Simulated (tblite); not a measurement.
**Frequency calculation, with input and output: C2H6Si**

The run: frequency calculation of C2H6Si (vinylsilane), SMILES C=C[SiH3]. Method and program: GFN2-xTB harmonic vibrations, gas phase (tblite 0.8.0).

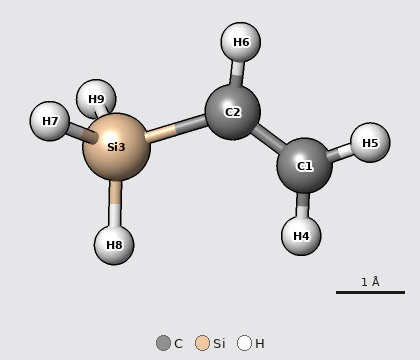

The input geometry (ball-and-stick view, seen at a tilt; atoms are numbered from 1 in the order of the input). Bond lengths as drawn: C–C 1.32 Å, C–H 1.08 Å, C–Si 1.88 Å and H–Si 1.46 to 1.47 Å.

**The input**
```
{"job": {"kind": "ir", "xc": "GFN2-xTB", "basis": "xTB"}, "charge": 0, "multiplicity": 1}
C      1.524155    -0.103312    -0.279618
C      0.500517     0.053104     0.544701
Si    -1.311435     0.047871     0.038823
H      1.381282    -0.256384    -1.337729
H      2.551621    -0.085894     0.053971
H      0.713754     0.204198     1.597445
H     -2.038047    -0.899771     0.889013
H     -1.434505    -0.340941    -1.366105
H     -1.860219     1.393117     0.236378
```

The first line tells a small driver script what to run in tblite; the rest is the geometry in Å.

Machine: 1 CPU thread, shared host.

Run as:
```bash
OMP_NUM_THREADS=1 python <driver script> task.json out
```

**What the program printed**
```
mode    cm-1     km/mol
  1      79.5      0.09
  2     292.4      0.46
  3     410.2      3.01
  4     543.2     62.37
  5     599.5     94.62
  6     712.5      2.30
  7     783.9    174.73
  8     788.8    211.14
  9     795.3    432.23
 10     920.4     16.97
 11    1009.8      8.79
 12    1030.6     12.14
 13    1278.0      1.46
 14    1424.3      1.35
 15    1671.9     13.79
 16    2237.8    426.63
 17    2245.9    251.28
 18    2267.8    269.52
 19    3019.3     43.79
 20    3066.5     46.00
 21    3095.0     49.07
ZPE 169.109  H(298)-E 185.196  G(298)-E 98.414 kJ/mol  S 291.07 J/(mol K)
```

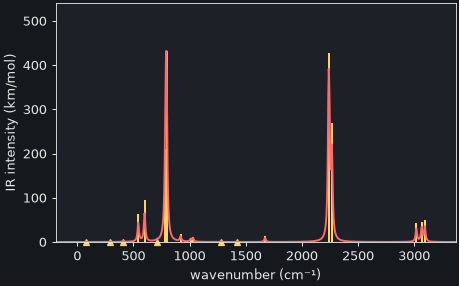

Harmonic infrared spectrum, unscaled: sticks (degenerate modes added up, dark ones marked on the axis) with a Lorentzian envelope of 16 cm⁻¹ full width, scaled to the tallest stick. 21 modes from 80 to 3095 cm⁻¹, none imaginary. The strongest line is at 795 cm⁻¹ (432 km/mol).

**Key numbers**

| quantity | value |
| --- | --- |
| outcome | converged |
| total energy | −245.4568 eV |
| zero-point energy | 40.4180 kcal/mol |
| peak memory | 0.19 GiB |

The GFN2-xTB harmonic vibrations run behind this (9 atoms in its input) needed 0.11 s (wall time) on one thread of Arm Neoverse V2. The machine was shared with other jobs.
